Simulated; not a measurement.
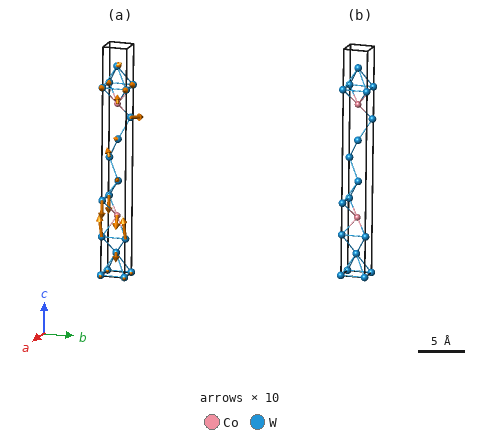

The structure of crystalline CoW5 (a generated structure, set up in P1) (coarse preliminary run) before (left) and after (right) a relaxation, at one scale. The orange arrows give the displacements (the part carried along by the change of the cell is left out), 10 times their true length.

Style: ball-and-stick. Shown: the cell of the calculation, slightly off an axis.

All numbers below come from DFT PBE, scalar-relativistic, plane waves, PAW. Set-up: plane-wave cutoff 420 eV; k-point mesh 8 × 8 × 1; occupations gaussian; smearing width 0.2 eV; no spin polarisation; cell and atoms relaxed; force threshold 0.025 eV/Å; at most 60 steps.

What changed between the two?

Answer. The run was cut off at its time limit before the relaxation converged, so the last structure is only a point on the way. A W atom moves most relative to the cell: 0.26 Å along [1 −1 1]. By element the largest moves are W 0.26 Å, Co 0.18 Å. Cell: a 2.680 → 2.700 Å (+0.7 %), b 2.698 → 2.712 Å (+0.5 %), c 25.360 → 25.137 Å (−0.9 %), α 91.5° → 90.8°, β 92.0° → 90.8°, γ 89.4° → 88.4°. Volume +0.4 %. Some distances before and after: Co–W 2.989 → 2.620 Å, Co–W 2.909 → 2.580 Å, W–W 2.626 → 2.938 Å, W–W 2.605 → 2.899 Å. The space group stays P1 (No. 1). Over 2 geometry steps the energy falls by 150 meV per atom. The largest force component goes from 5.4 to 0.46 eV/Å. The pressure goes from 7.12 to 0.58 GPa.

Run time: the PBE cell relaxation behind this (12 atoms in its input) was stopped at its time limit after 9.5 min of wall time on one thread of Intel Xeon at 2.5 GHz (Skylake/Cascade Lake), with a peak memory of 0.77 GiB. The command was `dft run input.yaml --threads 1 --pin off --max-ram 2560MiB --backend cpu --events-out ev --progress --plain --runs-dir out`. The host was shared, so the time is rough. The program was a development build.
